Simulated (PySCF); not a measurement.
## Electronic structure of C4H4FN (SMILES C/C=C(\F)C#N) in real space

```xyz
10

C    -1.5337   -0.1183    0.0883
C    -0.1079   -0.3748   -0.2356
C     0.9074    0.3963    0.1568
F     0.7053    1.5056    0.9033
C     2.2611    0.1318   -0.1637
N     3.3521   -0.0946   -0.4302
H    -1.9490   -0.9692    0.6281
H    -2.1068   -0.0042   -0.8317
H    -1.6450    0.7782    0.6925
H     0.1253   -1.2461   -0.8304
```

Geometry: GFN2-xTB.

Computed with PBE0/pcSseg-1, SCF density, gas phase, non-relativistic in PySCF 2.14.0.

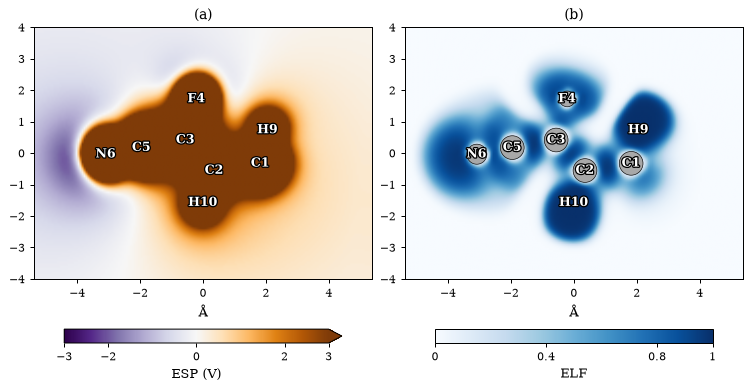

Figure 1. (a) electrostatic potential; (b) ELF on the plane of atoms C1, C2 and C3. Grey discs cover the atomic cores in the ELF map.

Q: What do the fields say about this system?

A: Atoms in the plane: C, F, N and H. C–N (1.15 Å): the ELF peaks at about 0.85 between the atoms (a short, multiple covalent bond). C–C (1.33 Å): the ELF peaks at about 0.95 between the atoms (a short, multiple covalent bond). C–F (1.35 Å): the ELF peaks at about 0.85 between the atoms: a polar covalent bond. C–H (1.08 Å): the ELF climbs to about 1 towards the hydrogen, as it does in any bond to H; an ordinary covalent bond to hydrogen. C–C (1.42 Å): the ELF peaks at about 0.95 between the atoms, as expected for a covalent bond. The ELF also peaks beside N6 and F4, away from the bonds: lone-pair regions. In this plane, outside the dense part of the molecule, the potential is most negative (−2.0 V) near N6.

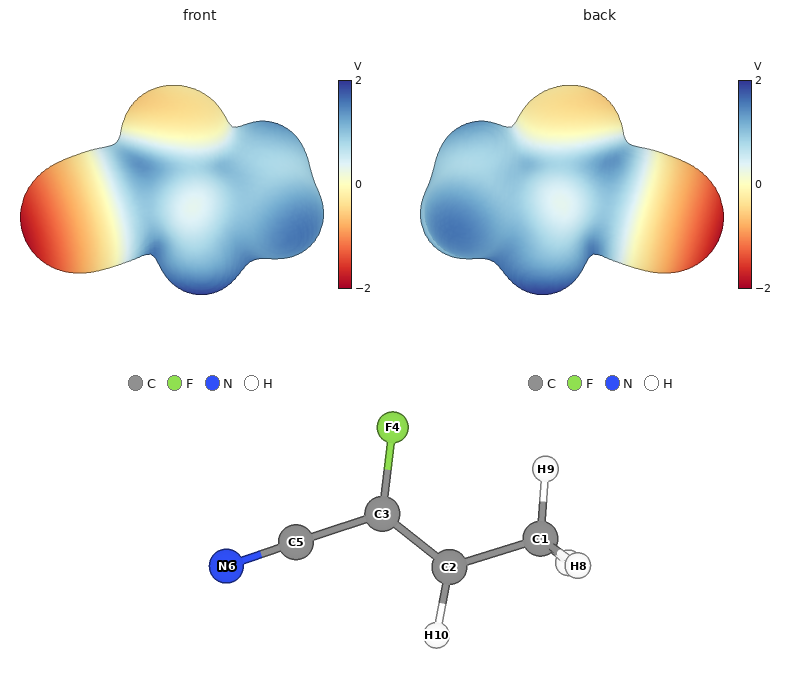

Figure 2. The electrostatic potential painted on the density surface at 0.004 e/bohr³, seen from the front and from behind; the colour scale runs from red (negative) to blue (positive). The bare structure is drawn below in the same view.

Q: Where is the surface potential most negative and most positive?

A: The most negative region (about −1.8 V) lies over N6, the most positive (about +1.9 V) over H10. N6 is a likely acceptor of a hydrogen bond.

Q: How polar is the molecule by this calculation?

A: Its dipole moment is 4.17 D.

Cost: the PBE0/pcSseg-1 NMR shielding run behind this (10 atoms in its input) needed 15 s of wall time on one thread of Arm Neoverse V1, with a peak memory of 0.56 GiB. The host was shared with other jobs.
